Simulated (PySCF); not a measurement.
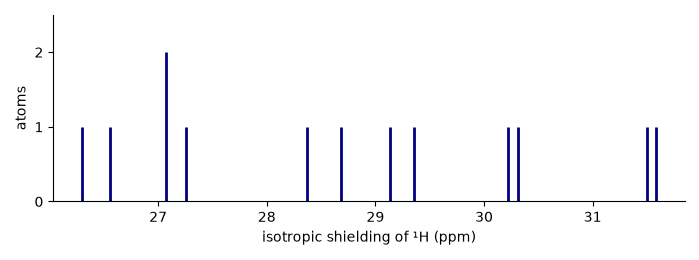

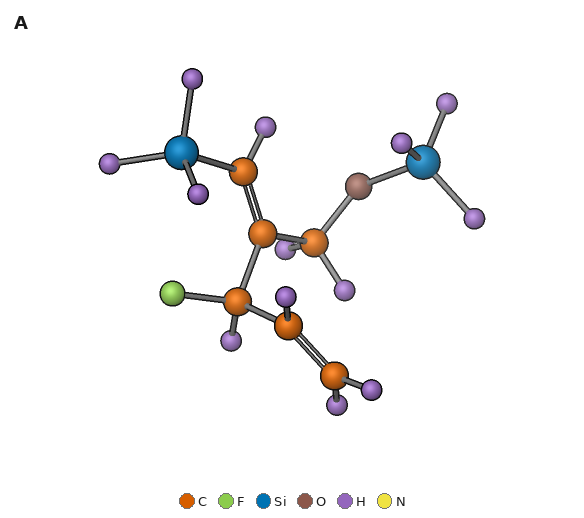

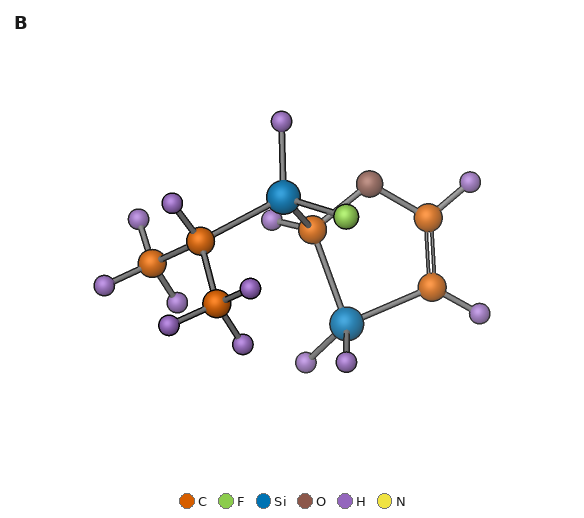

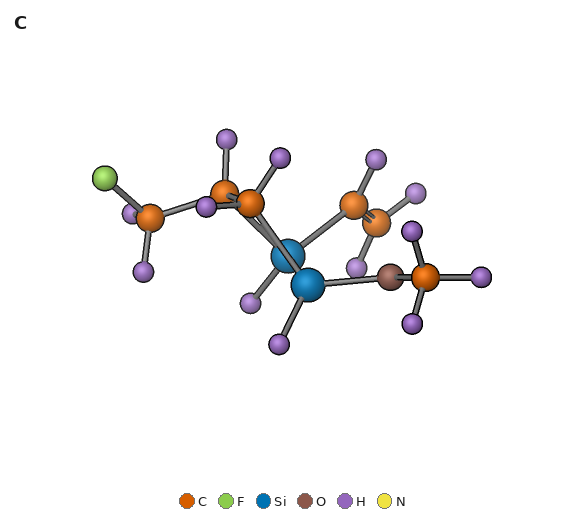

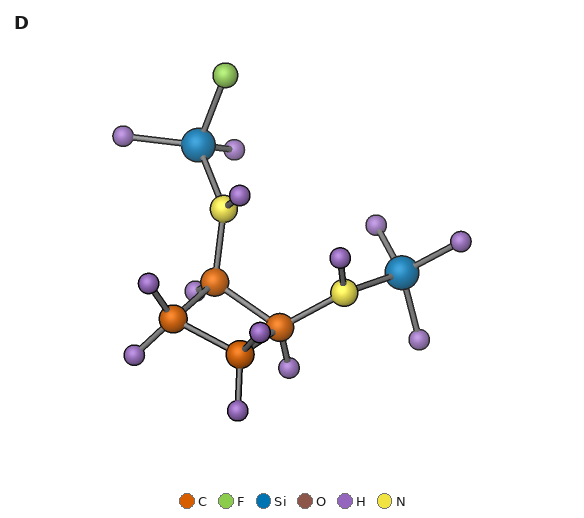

The sticks are computed shieldings of one of the molecules, for one fixed geometry (GFN2-xTB) with near-equal lines merged to their mean. Low shielding means a high chemical shift. Method: GIAO PBE0/pcSseg-1 NMR shielding, non-relativistic, gas phase (PySCF 2.14.0).

Question: Which molecule gives this pattern?

Answer: D, `F[SiH2]N[C@@H]1CC[C@@H]1N[SiH3]`. Its 13 H atoms give lines at 26.30, 26.56, 27.07 (2 atoms), 27.26, 28.37, 28.68, 29.14, 29.36, 30.22, 30.31, 31.50, 31.58 ppm.

The geometry is semi-empirical. Around Si such bond lengths and angles can be off by a tenth of an ångström or more and by several degrees, and values that hang on the shape move with them.

Cost: 4 timed runs behind this (PBE0/pcSseg-1 NMR shielding; inputs of 22 to 23 atoms) took 97 s to 2.1 min of wall time each, on one thread of Arm Neoverse N1. The hosts were shared with other jobs.
